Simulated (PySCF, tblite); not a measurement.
# C4H4O2: Lewis adducts, NMR shifts

Wanted: Lewis adducts, NMR shifts for C4H4O2 (`C#CCC(=O)O`).

Computed with tblite 0.8.0 and PySCF 2.14.0 and routines of our own; the level stands in each step. Atoms count from 0.

## (1) The starting structure

10 atoms, charge 0, multiplicity 1; geometry from: start built from the parent or by distance geometry.

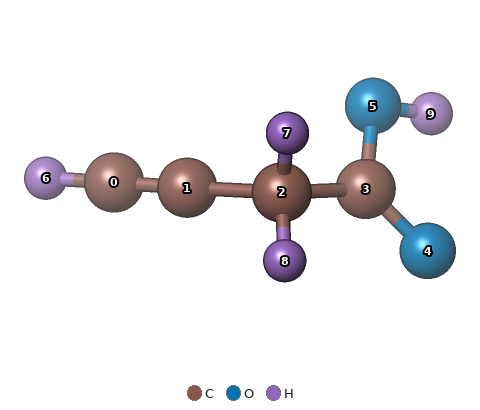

The starting geometry (carbon brown, oxygen blue, hydrogen purple).

## (2) Relaxing the molecule with GFN2-xTB

Job settings and geometry (Å):

```
{"job": {"kind": "relax", "xc": "GFN2-xTB", "basis": "xTB"}, "charge": 0, "multiplicity": 1}
C     -1.867600     1.270700    -0.384900
C     -1.205100     0.433600     0.088800
C     -0.341800    -0.630100     0.720800
C      1.070100    -0.547800     0.233800
O      1.669700    -1.445500    -0.333000
O      1.694400     0.577700     0.585400
H     -2.493500     2.040400    -0.826500
H     -0.357600    -0.544300     1.815700
H     -0.747400    -1.616800     0.455600
H      2.596600     0.471400     0.227900
```

Command:

```sh
OMP_NUM_THREADS=1 python redox_run.py task.json out
```

The driver reads the jobs from task.json and runs them one after another.

Standard output:

```text
step      E/eV     max force
  0    -507.77484    5.067
  1    -507.31159   10.854
  2    -507.90418    1.076
  3    -507.92131    0.462
  4    -507.93161    0.833
  5    -507.94292    0.349
  6    -507.94790    0.256
  7    -507.95368    0.148
  8    -507.95476    0.106
  9    -507.95616    0.094
 10    -507.95700    0.083
 11    -507.95769    0.076
 12    -507.95812    0.058
 13    -507.95852    0.062
 14    -507.95897    0.068
 15    -507.95942    0.062
 16    -507.95980    0.058
 17    -507.96011    0.050
 18    -507.96042    0.062
 19    -507.96078    0.061
 20    -507.96114    0.051
 21    -507.96147    0.057
 22    -507.96179    0.062
 23    -507.96212    0.057
 24    -507.96250    0.073
 25    -507.96294    0.078
 26    -507.96344    0.070
 27    -507.96388    0.056
 28    -507.96413    0.040
 29    -507.96423    0.029
 30    -507.96428    0.022
 31    -507.96432    0.019
 32    -507.96437    0.020
 33    -507.96443    0.026
 34    -507.96451    0.034
 35    -507.96460    0.035
 36    -507.96469    0.027
 37    -507.96474    0.014
 38    -507.96476    0.012
 39    -507.96478    0.015
 40    -507.96481    0.021
 41    -507.96486    0.023
 42    -507.96491    0.020
 43    -507.96494    0.025
 44    -507.96498    0.029
 45    -507.96505    0.032
 46    -507.96516    0.044
 47    -507.96530    0.047
 48    -507.96545    0.045
 49    -507.96559    0.049
 50    -507.96577    0.053
 51    -507.96609    0.058
 52    -507.96644    0.107
 53    -507.96662    0.177
 54    -507.96692    0.061
 55    -507.96711    0.066
 56    -507.96735    0.045
 57    -507.96800    0.061
 58    -507.96839    0.064
 59    -507.96869    0.034
 60    -507.96884    0.065
 61    -507.96896    0.061
 62    -507.96908    0.103
 63    -507.96923    0.058
 64    -507.96936    0.054
 65    -507.96941    0.015
 66    -507.96943    0.019
 67    -507.96945    0.013
 68    -507.96946    0.006
```

Along the way: (not every step is listed) (the energy doesn't fall at every step)

| step | energy from step 0 (eV) | largest force (eV/Å) |
| --- | --- | --- |
| 0 | 0.0000 | 5.0673 |
| 1 | 0.4632 | 10.8540 |
| 2 | -0.1293 | 1.0755 |
| 3 | -0.1465 | 0.4620 |
| 4 | -0.1568 | 0.8326 |
| 5 | -0.1681 | 0.3490 |
| 6 | -0.1731 | 0.2558 |
| 7 | -0.1788 | 0.1482 |
| 8 | -0.1799 | 0.1064 |
| 13 | -0.1837 | 0.0619 |
| 18 | -0.1856 | 0.0621 |
| 23 | -0.1873 | 0.0574 |
| 28 | -0.1893 | 0.0396 |
| 33 | -0.1896 | 0.0262 |
| 38 | -0.1899 | 0.0119 |
| 43 | -0.1901 | 0.0249 |
| 48 | -0.1906 | 0.0455 |
| 53 | -0.1918 | 0.1774 |
| 58 | -0.1936 | 0.0635 |
| 63 | -0.1944 | 0.0577 |
| 64 | -0.1945 | 0.0544 |
| 65 | -0.1946 | 0.0148 |
| 66 | -0.1946 | 0.0185 |
| 67 | -0.1946 | 0.0135 |
| 68 | -0.1946 | 0.0063 |

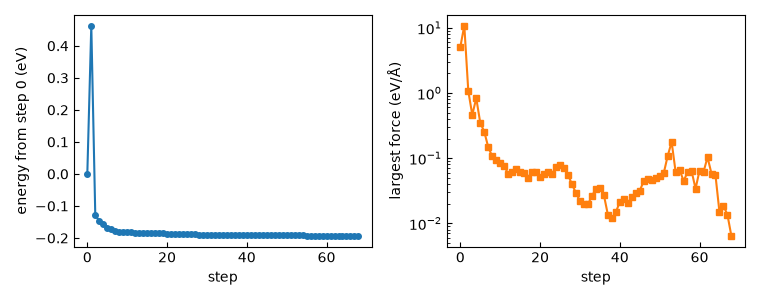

Energy and force, step by step.

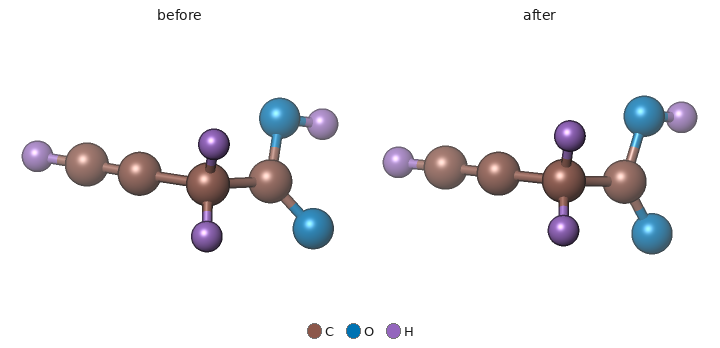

The geometry before (left) and after (right).

Distances of close pairs at the start and the end, largest changes first:

| bond | before (Å) | after (Å) | change (Å) |
| --- | --- | --- | --- |
| C1–C2 | 1.509 | 1.451 | -0.058 |
| C0–H6 | 1.086 | 1.049 | -0.037 |
| C0–C1 | 1.168 | 1.196 | +0.028 |
| C3–O4 | 1.219 | 1.199 | -0.020 |
| C2–C3 | 1.496 | 1.516 | +0.020 |
| C2–H8 | 1.099 | 1.091 | -0.008 |
| C2–H7 | 1.098 | 1.092 | -0.007 |
| O5–H9 | 0.976 | 0.970 | -0.006 |

The end geometry stands in the next job.

## (3) Harmonic vibrations with GFN2-xTB

Job settings and geometry (Å):

```
{"job": {"kind": "ir", "xc": "GFN2-xTB", "basis": "xTB"}, "charge": 0, "multiplicity": 1}
C     -1.837206     1.203307    -0.444357
C     -1.181487     0.374871     0.116453
C     -0.355067    -0.618084     0.776262
C      1.038811    -0.538716     0.185255
O      1.456935    -1.224551    -0.704829
O      1.763902     0.418077     0.773038
H     -2.432550     1.921481    -0.923354
H     -0.309690    -0.402109     1.845326
H     -0.764297    -1.614563     0.600493
H      2.638414     0.489596     0.359421
```

Standard output:

```text
mode    cm-1     km/mol
  1      34.9      1.89
  2     123.5      0.07
  3     289.7      0.04
  4     351.5      2.20
  5     387.8      2.41
  6     550.2     47.12
  7     607.7     71.59
  8     643.3     22.61
  9     659.9     86.30
 10     721.0    104.11
 11     894.6      2.68
 12     930.1     10.01
 13    1004.3      8.89
 14    1094.5    120.79
 15    1160.1    140.30
 16    1235.8     91.41
 17    1253.8    125.43
 18    1400.3      8.82
 19    1803.7    531.18
 20    2296.0     16.77
 21    2982.4      7.14
 22    2989.6      8.03
 23    3401.8     10.77
 24    3448.6     29.03
ZPE 181.026  H(298)-E 200.421  G(298)-E 102.119 kJ/mol  S 329.71 J/(mol K)
```

Which atoms move in the most intense modes:

| cm⁻¹ | km/mol | atoms |
| --- | --- | --- |
| 608 | 71.6 | H9 57 %, H6 14 %, C3 12 % |
| 660 | 86.3 | H6 65 %, H9 16 % |
| 721 | 104.1 | C3 54 %, H9 14 % |
| 1094 | 120.8 | H7 36 %, H8 29 %, O5 13 % |
| 1160 | 140.3 | H9 41 %, O5 19 %, H7 18 % |
| 1236 | 91.4 | C3 40 %, H8 30 %, H9 11 % |
| 1254 | 125.4 | C2 29 %, H7 22 %, C3 21 %, H8 14 % |
| 1804 | 531.2 | C3 63 %, O4 35 % |

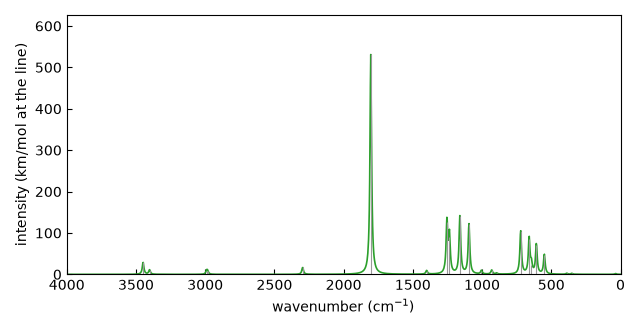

The infrared spectrum from these modes, unscaled. Lines are broadened to a width of 14 cm⁻¹ (Lorentzian).

## (4) Geometry optimisation at PBE0-D3(BJ)/ma-def2-SVP

Settings changed since step 3:

```diff
@@ -1,2 +1,2 @@
-{"job": {"kind": "ir", "xc": "GFN2-xTB", "basis": "xTB"}, "charge": 0, "multiplicity": 1}
+{"job": {"xc": "PBE0", "basis": "ma-def2-SVP", "d3": "d3bj", "grid": 1, "kind": "geom"}, "charge": 0, "multiplicity": 1}
 C     -1.837206     1.203307    -0.444357
```

Standard output:

```text
step   0  E = -304.66833239  max force = 0.016627
step   1  E = -304.67019623  max force = 0.002811
step   2  E = -304.67028301  max force = 0.001055
step   3  E = -304.67030816  max force = 0.000880
step   4  E = -304.67030483  max force = 0.000289
step   5  E = -304.67030816  max force = 0.000133
optimisation converged
```

Wall time 26 s (1 thread of Arm Neoverse V1, shared host).

Along the way:

| step | energy from step 0 (eV) | largest force component (eV/Å) |
| --- | --- | --- |
| 0 | 0.0000 | 0.8550 |
| 1 | -0.0507 | 0.1445 |
| 2 | -0.0531 | 0.0543 |
| 3 | -0.0538 | 0.0453 |
| 4 | -0.0537 | 0.0149 |
| 5 | -0.0538 | 0.0068 |

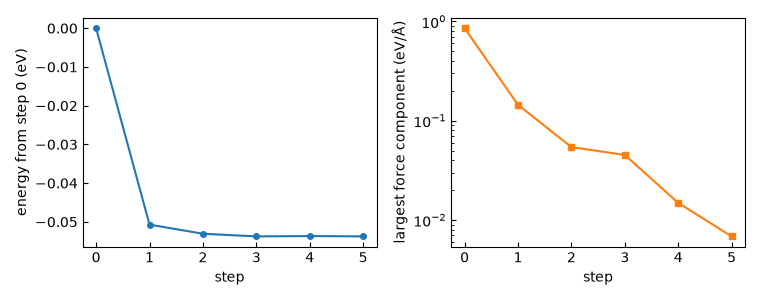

Energy and force, step by step.

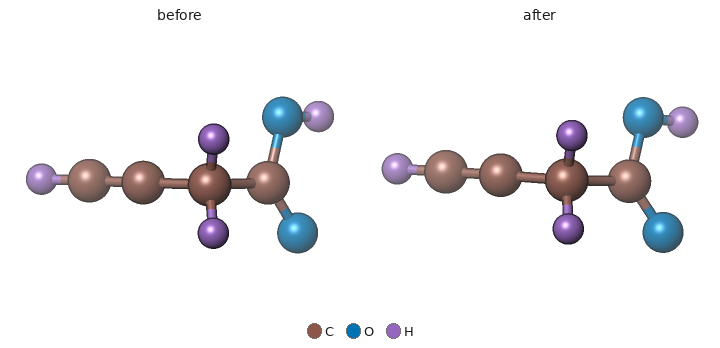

The geometry before (left) and after (right).

Close pairs (by a distance rule), those that changed most:

| bond | before (Å) | after (Å) | change (Å) |
| --- | --- | --- | --- |
| C0–H6 | 1.049 | 1.075 | +0.026 |
| C0–C1 | 1.196 | 1.210 | +0.014 |
| C2–H7 | 1.092 | 1.102 | +0.011 |
| C2–H8 | 1.091 | 1.100 | +0.008 |
| C1–C2 | 1.451 | 1.456 | +0.006 |
| C3–O4 | 1.199 | 1.201 | +0.002 |
| C2–C3 | 1.516 | 1.518 | +0.002 |
| O5–H9 | 0.970 | 0.969 | -0.001 |

The end geometry stands in the next job.

| at the end point | value |
| --- | --- |
| point group (found at 0.08 Å tolerance) | C1 |
| rotational constants (GHz, main isotopes) | 7.720, 2.303, 2.090 |
| dipole moment (D) | 1.54 |

## (5) Harmonic vibrations (C4H4O2): PBE0-D3(BJ)/ma-def2-SVP

Job settings and geometry (Å):

```
{"job": {"xc": "PBE0", "basis": "ma-def2-SVP", "d3": "d3bj", "grid": 2, "kind": "hessian"}, "charge": 0, "multiplicity": 1}
C     -1.833083     1.327058    -0.419989
C     -1.169183     0.472206     0.121510
C     -0.370224    -0.566583     0.756594
C      1.044116    -0.613743     0.208295
O      1.453552    -1.446459    -0.553690
O      1.794042     0.387803     0.677849
H     -2.425909     2.083712    -0.900511
H     -0.324531    -0.390096     1.843645
H     -0.821989    -1.553724     0.582212
H      2.669455     0.313502     0.268719
```

Standard output:

```text
coarse grid: 9000 points
cycle   1  E = -304.4580025088  dE =  9.813e-01  |g| = 8.824e-01  |ddm| = 4.537e+00
cycle   2  E = -304.1244016552  dE =  3.336e-01  |g| = 1.594e+00  |ddm| = 2.866e+00
cycle   3  E = -304.5983385836  dE = -4.739e-01  |g| = 2.783e-01  |ddm| = 2.027e+00
cycle   4  E = -304.6130382853  dE = -1.470e-02  |g| = 8.399e-02  |ddm| = 3.603e-01
cycle   5  E = -304.6142701511  dE = -1.232e-03  |g| = 2.513e-02  |ddm| = 1.046e-01
cycle   6  E = -304.6143912042  dE = -1.211e-04  |g| = 1.220e-02  |ddm| = 4.962e-02
cycle   7  E = -304.6144273422  dE = -3.614e-05  |g| = 2.702e-03  |ddm| = 1.310e-02
cycle   8  E = -304.6144290085  dE = -1.666e-06  |g| = 4.088e-04  |ddm| = 4.359e-03
final grid: 88736 points
cycle   9  E = -304.6703259830  dE = -1.332e-05  |g| = 9.901e-03  |ddm| = 5.448e-02
cycle  10  E = -304.6702908713  dE =  3.511e-05  |g| = 1.683e-02  |ddm| = 2.988e-02
cycle  11  E = -304.6703442139  dE = -5.334e-05  |g| = 2.436e-03  |ddm| = 1.827e-02
cycle  12  E = -304.6703454523  dE = -1.238e-06  |g| = 3.512e-04  |ddm| = 2.708e-03
cycle  13  E = -304.6703454776  dE = -2.525e-08  |g| = 1.197e-04  |ddm| = 5.228e-04
cycle  14  E = -304.6703454798  dE = -2.209e-09  |g| = 7.865e-05  |ddm| = 1.829e-04
cycle  15  E = -304.6703454812  dE = -1.457e-09  |g| = 7.784e-06  |ddm| = 8.929e-05
cycle  16  E = -304.6703454813  dE = -1.376e-11  |g| = 2.081e-06  |ddm| = 1.388e-05
converged SCF energy = -304.6703454813

mode    cm-1
  1      25.2
  2     142.6
  3     335.2
  4     393.8
  5     435.7
  6     573.8
  7     632.5
  8     695.2
  9     709.6
 10     758.4
 11     911.4
 12     939.2
 13     999.3
 14    1160.6
 15    1234.4
 16    1304.6
 17    1398.8
 18    1426.9
 19    1888.0
 20    2251.0
 21    3080.5
 22    3154.4
 23    3480.2
 24    3811.8
ZPE 189.865  H(298)-E 208.556  G(298)-E 111.199 kJ/mol  S 326.54 J/(mol K)
```

It took 3 min on 1 thread of Arm Neoverse V1, shared host; peak memory 1.8 GiB.

Zero-point energy 189.87 kJ/mol (xTB gave 181.03).

## (6) Harmonic vibrations (HO−): PBE0-D3(BJ)/ma-def2-SVP

Job settings and geometry (Å):

```
{"job": {"xc": "PBE0", "basis": "ma-def2-SVP", "d3": "d3bj", "grid": 2, "kind": "hessian"}, "charge": -1, "multiplicity": 1}
O     -0.080164    -0.301277     0.352455
H      0.085667     0.303806    -0.380751
```

Standard output:

```text
coarse grid: 1712 points
cycle   1  E = -75.4321863696  dE =  1.836e-02  |g| = 9.497e-01  |ddm| = 1.085e+00
cycle   2  E = -74.3598602102  dE =  1.072e+00  |g| = 2.290e+00  |ddm| = 2.788e+00
cycle   3  E = -75.6387766820  dE = -1.279e+00  |g| = 7.132e-02  |ddm| = 2.139e+00
cycle   4  E = -75.6403299250  dE = -1.553e-03  |g| = 1.482e-02  |ddm| = 8.976e-02
cycle   5  E = -75.6403685805  dE = -3.866e-05  |g| = 3.336e-03  |ddm| = 1.491e-02
cycle   6  E = -75.6403705754  dE = -1.995e-06  |g| = 6.823e-04  |ddm| = 1.775e-03
final grid: 16584 points
cycle   7  E = -75.6557259162  dE =  1.002e-06  |g| = 6.534e-03  |ddm| = 8.235e-03
cycle   8  E = -75.6556997314  dE =  2.618e-05  |g| = 1.316e-02  |ddm| = 1.335e-02
cycle   9  E = -75.6557344502  dE = -3.472e-05  |g| = 6.686e-05  |ddm| = 9.132e-03
cycle  10  E = -75.6557344514  dE = -1.224e-09  |g| = 1.914e-05  |ddm| = 9.229e-05
cycle  11  E = -75.6557344515  dE = -8.288e-11  |g| = 1.696e-06  |ddm| = 2.461e-05
converged SCF energy = -75.6557344515

mode    cm-1
  1    3835.8
ZPE 22.943  H(298)-E 31.619  G(298)-E -19.762 kJ/mol  S 172.33 J/(mol K)
```

It took 0.66 s on 1 thread of Arm Neoverse V1, shared host.

Zero-point energy 22.94 kJ/mol (xTB gave 20.32).

## (7) Single point (C₄H₄O₂): wB97X-D3(BJ)/ma-def2-TZVP

Geometry: PBE0-D3(BJ)/ma-def2-SVP.

Job settings and geometry (Å):

```
{"job": {"kind": "sp", "xc": "wB97X", "basis": "ma-def2-TZVP", "d3": "d3bj", "grid": 2}, "charge": 0, "multiplicity": 1}
C     -1.833083     1.327058    -0.419989
C     -1.169183     0.472206     0.121510
C     -0.370224    -0.566583     0.756594
C      1.044116    -0.613743     0.208295
O      1.453552    -1.446459    -0.553690
O      1.794042     0.387803     0.677849
H     -2.425909     2.083712    -0.900511
H     -0.324531    -0.390096     1.843645
H     -0.821989    -1.553724     0.582212
H      2.669455     0.313502     0.268719
```

Standard output:

```text
coarse grid: 9000 points
cycle   1  E = -305.2570790697  dE =  1.173e+00  |g| = 9.758e-01  |ddm| = 2.800e+00
cycle   2  E = -305.1789170331  dE =  7.816e-02  |g| = 1.261e+00  |ddm| = 1.661e+00
cycle   3  E = -305.4416749281  dE = -2.628e-01  |g| = 1.330e-01  |ddm| = 8.725e-01
cycle   4  E = -305.4442410047  dE = -2.566e-03  |g| = 6.980e-02  |ddm| = 2.140e-01
cycle   5  E = -305.4451051296  dE = -8.641e-04  |g| = 1.063e-02  |ddm| = 8.168e-02
cycle   6  E = -305.4451382167  dE = -3.309e-05  |g| = 2.870e-03  |ddm| = 2.405e-02
cycle   7  E = -305.4451417111  dE = -3.494e-06  |g| = 1.171e-03  |ddm| = 8.443e-03
final grid: 88736 points
cycle   8  E = -305.4386626088  dE = -4.263e-05  |g| = 5.270e-03  |ddm| = 1.239e-01
cycle   9  E = -305.4386617652  dE =  8.436e-07  |g| = 5.787e-03  |ddm| = 1.054e-02
cycle  10  E = -305.4386669679  dE = -5.203e-06  |g| = 6.002e-04  |ddm| = 3.623e-03
cycle  11  E = -305.4386670182  dE = -5.029e-08  |g| = 3.682e-04  |ddm| = 1.145e-03
cycle  12  E = -305.4386670422  dE = -2.398e-08  |g| = 5.958e-05  |ddm| = 4.128e-04
cycle  13  E = -305.4386670433  dE = -1.176e-09  |g| = 2.329e-05  |ddm| = 1.183e-04
converged SCF energy = -305.4386670433
```

Wall time 9.6 s (1 thread of Arm Neoverse V1, shared host); peak memory 0.98 GiB.

## (8) Optimising the geometry with GFN2-xTB

This step treats C4H5O2−, `C#CC[C@H]([O-])O`.

Job settings and geometry (Å):

```
{"job": {"kind": "relax", "xc": "GFN2-xTB", "basis": "xTB"}, "charge": -1, "multiplicity": 1}
C     -1.816800     1.320900    -0.425300
C     -1.179900     0.480900     0.098500
C     -0.352800    -0.574200     0.759800
C      1.041600    -0.599100     0.187700
O      1.450300    -1.450300    -0.542400
O      1.783000     0.386100     0.669100
H     -2.425500     2.089500    -0.911500
H     -0.313100    -0.381100     1.848700
H     -0.813000    -1.560600     0.581000
H      2.660100     0.310800     0.274000
H      0.674800     0.006000    -0.632300
```

Standard output:

```text
step      E/eV     max force
  0    -523.17821   11.814
  1    -524.70299    9.525
  2    -525.17353   10.109
  3    -525.91799    2.189
  4    -526.13283    1.579
  5    -526.30970    1.192
  6    -526.39292    0.695
  7    -526.42875    0.528
  8    -526.45047    0.505
  9    -526.47273    0.538
 10    -526.49465    0.469
 11    -526.50508    0.230
 12    -526.51048    0.190
 13    -526.51623    0.224
 14    -526.52387    0.335
 15    -526.53139    0.294
 16    -526.53754    0.223
 17    -526.54288    0.200
 18    -526.54826    0.257
 19    -526.55406    0.266
 20    -526.56012    0.240
 21    -526.56649    0.316
 22    -526.57386    0.382
 23    -526.58229    0.361
 24    -526.59021    0.305
 25    -526.59643    0.208
 26    -526.59879    0.359
 27    -526.59262    1.036
 28    -526.60562    0.173
 29    -526.60875    0.152
 30    -526.60185    1.264
 31    -526.61802    0.132
 32    -526.62093    0.131
 33    -526.61973    0.711
 34    -526.62481    0.109
 35    -526.62603    0.121
 36    -526.62845    0.248
 37    -526.62938    0.123
 38    -526.63030    0.090
 39    -526.63089    0.102
 40    -526.63184    0.067
 41    -526.63239    0.073
 42    -526.63308    0.111
 43    -526.63389    0.133
 44    -526.63509    0.129
 45    -526.63669    0.109
 46    -526.63850    0.100
 47    -526.63968    0.069
 48    -526.64003    0.137
 49    -526.63867    0.299
 50    -526.64052    0.058
 51    -526.64074    0.053
 52    -526.64221    0.076
 53    -526.64254    0.080
 54    -526.64337    0.083
 55    -526.64387    0.085
 56    -526.64436    0.057
 57    -526.64464    0.041
 58    -526.64487    0.046
 59    -526.64508    0.050
 60    -526.64537    0.054
 61    -526.64574    0.051
 62    -526.64610    0.046
 63    -526.64638    0.046
 64    -526.64660    0.051
 65    -526.64687    0.048
 66    -526.64720    0.047
 67    -526.64750    0.043
 68    -526.64772    0.049
 69    -526.64794    0.051
 70    -526.64831    0.055
 71    -526.64904    0.094
 72    -526.65030    0.132
 73    -526.65202    0.132
 74    -526.65389    0.100
 75    -526.65506    0.094
 76    -526.65479    0.204
 77    -526.65577    0.064
 78    -526.65595    0.043
 79    -526.65622    0.028
 80    -526.65638    0.039
 81    -526.65649    0.040
 82    -526.65655    0.027
 83    -526.65658    0.017
 84    -526.65659    0.010
 85    -526.65660    0.007
```

The steps of the relaxation: (not every step is listed)

| step | energy from step 0 (eV) | largest force (eV/Å) |
| --- | --- | --- |
| 0 | 0.0000 | 11.8136 |
| 1 | -1.5248 | 9.5254 |
| 2 | -1.9953 | 10.1090 |
| 3 | -2.7398 | 2.1895 |
| 4 | -2.9546 | 1.5793 |
| 5 | -3.1315 | 1.1916 |
| 6 | -3.2147 | 0.6954 |
| 7 | -3.2505 | 0.5284 |
| 8 | -3.2723 | 0.5046 |
| 15 | -3.3532 | 0.2943 |
| 22 | -3.3956 | 0.3822 |
| 29 | -3.4305 | 0.1525 |
| 36 | -3.4502 | 0.2475 |
| 43 | -3.4557 | 0.1327 |
| 50 | -3.4623 | 0.0583 |
| 57 | -3.4664 | 0.0407 |
| 64 | -3.4684 | 0.0511 |
| 71 | -3.4708 | 0.0941 |
| 78 | -3.4777 | 0.0434 |
| 80 | -3.4782 | 0.0393 |
| 81 | -3.4783 | 0.0399 |
| 82 | -3.4783 | 0.0270 |
| 83 | -3.4784 | 0.0173 |
| 84 | -3.4784 | 0.0103 |
| 85 | -3.4784 | 0.0066 |

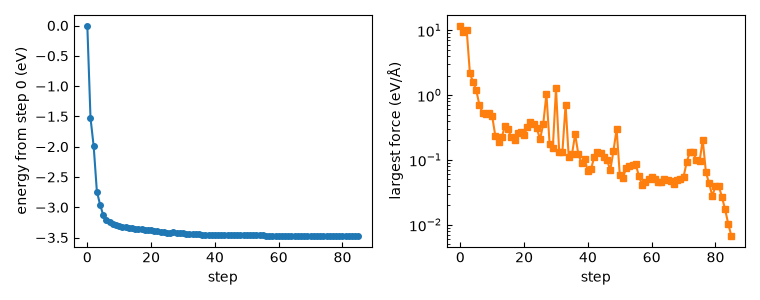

Energy and force, step by step.

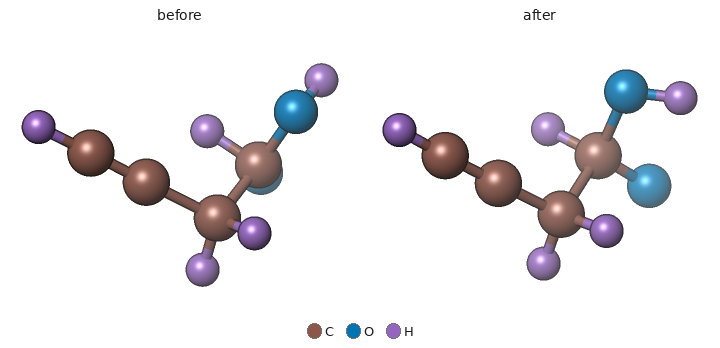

The geometry before (left) and after (right).

Distances of close pairs at the start and the end, largest changes first:

| bond | before (Å) | after (Å) | change (Å) |
| --- | --- | --- | --- |
| C3–O5 | 1.324 | 1.481 | +0.158 |
| C2–C3 | 1.507 | 1.615 | +0.108 |
| C3–O4 | 1.194 | 1.275 | +0.081 |
| C1–C2 | 1.495 | 1.429 | -0.066 |
| C3–H10 | 1.083 | 1.135 | +0.052 |
| C0–H6 | 1.094 | 1.050 | -0.044 |
| C0–C1 | 1.177 | 1.201 | +0.024 |
| C2–H7 | 1.107 | 1.093 | -0.013 |

The end geometry stands in the next job.

(Part 1 of 4 ends here.)
